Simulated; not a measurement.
# Layer-resolved density of states of Mg/Cd(0001)

The density of states of Mg/Cd(0001), projected onto the atoms of each layer (PBE, 6 × 6 k-points in the plane). Symbols along the top name the layers, the dashed line is the Fermi level. The brightest or darkest 1 % of values share one colour.

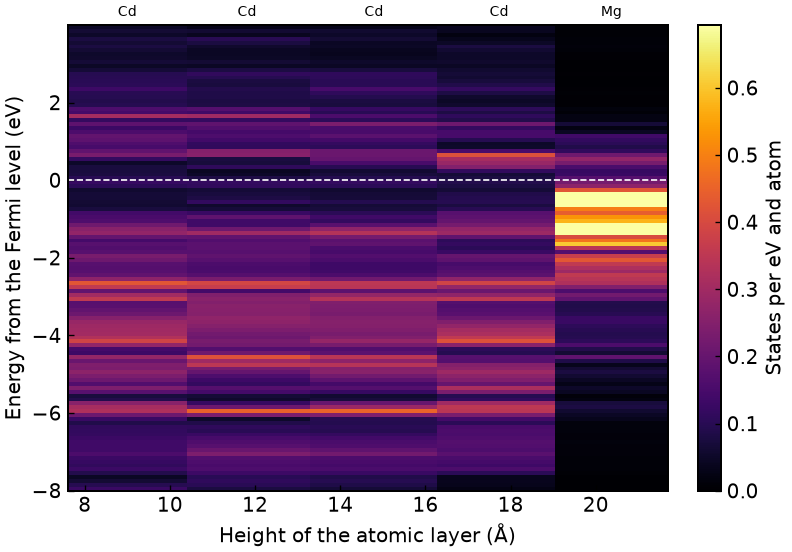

The filled Mg states in this window gather around −0.9 eV: 57 % of them lie within 0.75 eV of it. Within 1 eV of the Fermi level the Mg layer at 20.4 Å (one atom a cell, where full layers have four) has the most states, 0.36 per eV and atom, and the Cd layers at 9.0, 11.8 and 14.8 Å the fewest, 0.11. There is one Mg atom to 30.8 Å² of surface. Mg sits on the upper face alone, in fcc hollows; whether it would rather sit elsewhere isn't told here. The lower face is bare.

Unless a measurement is named, the values are calculated.

The run (relaxation of atoms and DOS, PBE, MgCd16, 17 atoms, k-mesh 6×6×1, cutoff 420 eV) took 2.7 min on 4 threads of Arm Neoverse V1, shared host.
